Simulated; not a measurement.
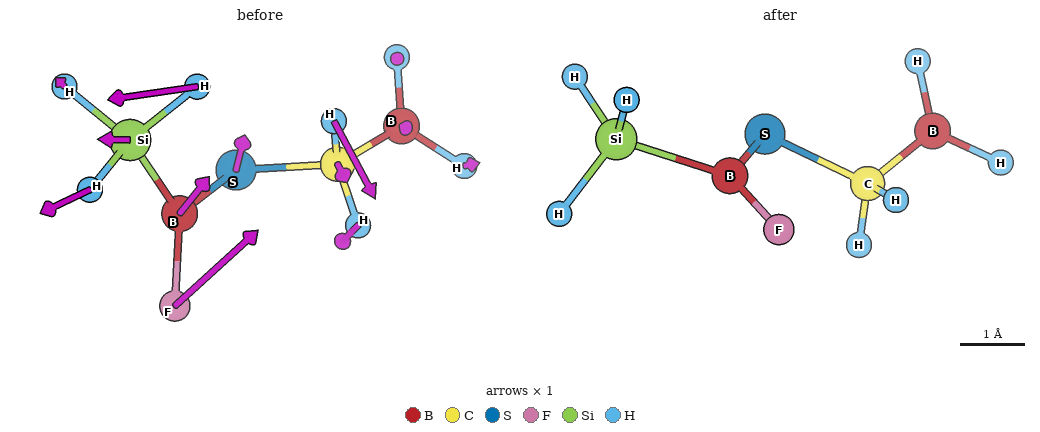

The structure of CH7B2FSSi before (left) and after (right) a relaxation, at one scale. The purple arrows give the displacements, at their true length.

A ball-and-stick model, seen at a tilt.

The run was meant to prepare an end point of a later path (torsion) calculation, from a guessed geometry; whether the relaxed structure still is that end point isn't judged here.

The calculation used RKS PBE0-D4/def2-SVP. Set-up: no spin polarisation; force threshold 0.015 eV/Å; at most 40 steps.

### Summarise the run.

The relaxation stopped without meeting its thresholds, so the last structure isn't shown to be converged. It used up its limit of 40 steps. Over 37 accepted moves (39 points after the start) the energy falls by 146.0 kJ/mol. The largest force component goes from 4.5 to 0.02 eV/Å. The line search rejected the trial steps at points 27, 35 of the run, counted from 0. The largest move after the best rigid fit is that of the F atom, 2.17 Å. Largest moves by element: F 2.17 Å, H 1.74 Å, B 1.00 Å, S 0.90 Å, Si 0.55 Å, C 0.55 Å. Near-neighbour distances that change, for instance: B–S 1.961 → 1.785 Å, B–Si 1.878 → 2.031 Å, B–F 1.471 → 1.336 Å, H–Si 1.460 → 1.498 Å. Bond angles that change, for instance: C–S–B 92.3° → 104.0°, B–C–S 108.3° → 115.8°, H–C–H 109.9° → 104.0°. Among other motions, groups turn about B–S by about 90°, B–Si by about 60°, B–C by about 60°. The run took 3.1 min on 2 threads of Arm Neoverse V1, on a shared host, peak memory 0.32 GiB.
